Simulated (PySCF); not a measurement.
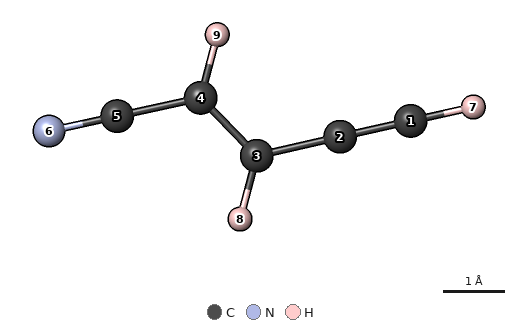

C$_{5}$H$_{3}$N, before the relaxation. A ball-and-stick model, seen face on.

The start comes from MMFF94s.

Method: PBE0-D3(BJ)/def2-SVP geometry optimisation, gas phase (PySCF 2.14.0, density-fitted response routines).

```xyz
9

C    -2.5530    0.2761    0.0526
C    -1.3886    0.1022   -0.1811
C    -0.0119   -0.1046   -0.4634
C     0.9169   -0.0057    0.4965
C     2.2954   -0.2100    0.2273
N     3.4215   -0.3770    0.0067
H    -3.5872    0.4300    0.2577
H     0.2623   -0.3463   -1.4875
H     0.6446    0.2353    1.5183
```

Question: Predict the outcome.

Answer: Over 5 geometry steps the energy falls by 2.45 kJ/mol. The largest force component goes from 1.4 to 0.022 eV/Å. The largest move after the best rigid fit is that of H7, 0.063 Å. Largest moves by element: H 0.063 Å, C 0.037 Å, N 0.030 Å. Among the contacts that change: C1–C2 1.200 → 1.214 Å, C3–C4 1.339 → 1.350 Å, C4–H9 1.085 → 1.094 Å, C1–H7 1.066 → 1.075 Å. Among the angles between lasting bonds that change: C2–C3–C4 121.3° → 123.6°. The run took of the order of 15 core-seconds on a shared host.

Step by step:

| step | E − E(0), kJ/mol | largest force component, eV/Å |
| --- | --- | --- |
| 0 | 0.00 | 1.4217 |
| 1 | -2.31 | 0.1461 |
| 2 | -2.32 | 0.1240 |
| 3 | -2.43 | 0.0556 |
| 4 | -2.44 | 0.0311 |
| 5 | -2.45 | 0.0219 |

The structure at the end:

```xyz
9

C    -2.5854    0.2757    0.0345
C    -1.4001    0.1067   -0.1670
C    -0.0242   -0.0968   -0.4341
C     0.9409   -0.0062    0.5060
C     2.3165   -0.2163    0.2087
N     3.4431   -0.3841   -0.0135
H    -3.6345    0.4258    0.2157
H     0.2526   -0.3407   -1.4662
H     0.6911    0.2360    1.5433
```

After the run, drawn alike:

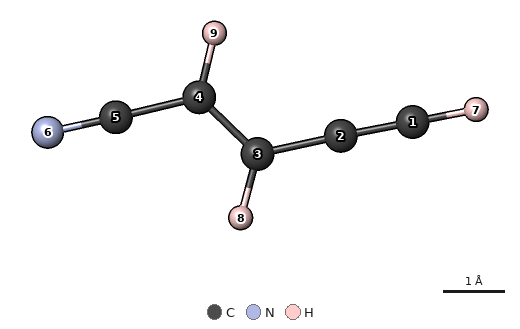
